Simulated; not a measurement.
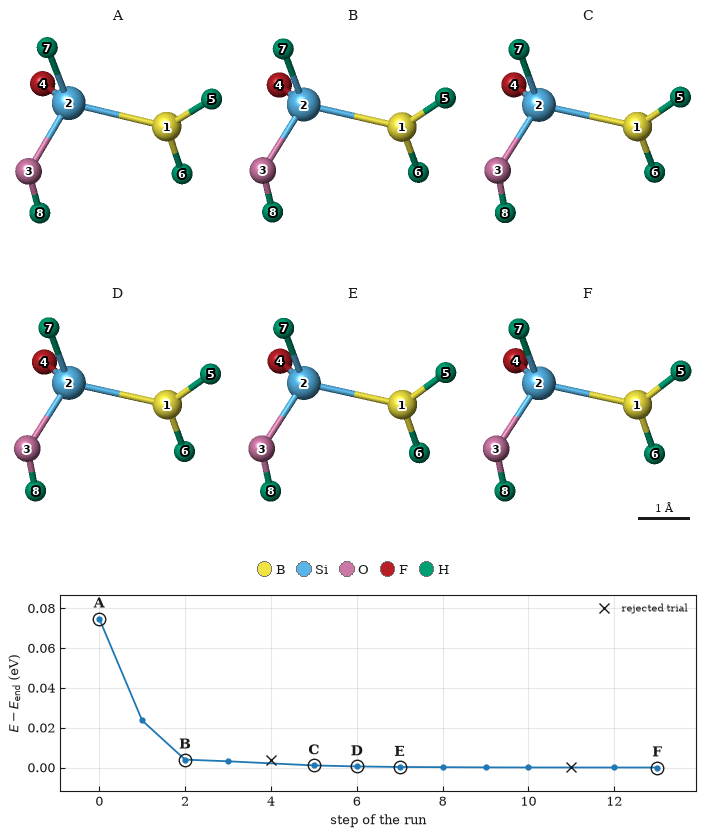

Frames of a relaxation of BSiH$_{4}$OF, marked on the history of the run. Style: ball-and-stick. Shown face on.

The start comes from PBE-D4/def2-SVP.

Theory: RKS PBE0-D4/def2-TZVP. Set-up: force threshold 0.005 eV/Å; at most 150 steps.

**Describe the path.**

After 11 accepted moves (13 points after the start) the energy has fallen by 0.075 eV. Largest force component: 1.1 eV/Å at the start, 0.0036 eV/Å at the end. The line search rejected the trial steps at points 4, 11 of the run, counted from 0. H5 moves most after the best rigid fit: 0.19 Å. Largest moves by element: H 0.19 Å, F 0.09 Å, O 0.07 Å, Si 0.05 Å, B 0.02 Å. Among the contacts that change: Si2–F4 1.648 → 1.606 Å, Si2–O3 1.681 → 1.640 Å, B1–H5 1.217 → 1.195 Å, B1–H6 1.219 → 1.198 Å. Among the angles between lasting bonds that change: B1–Si2–O3 107.4° → 111.2°, Si2–O3–H8 114.6° → 117.9°. Cost: 45 s on 2 threads of Arm Neoverse V1, on a shared host. From step 0 to 2: F4 moves most (0.06 Å), energy −0.071 eV. From step 2 to 5: H8 moves most (0.05 Å), energy −0.003 eV. From step 5 to 6: H atoms move most (0.04 Å), energy −0.001 eV. From step 6 to 7: H5 moves most (0.05 Å), energy 0.000 eV. From step 7 to 13: H5 moves most (0.05 Å), energy 0.000 eV.
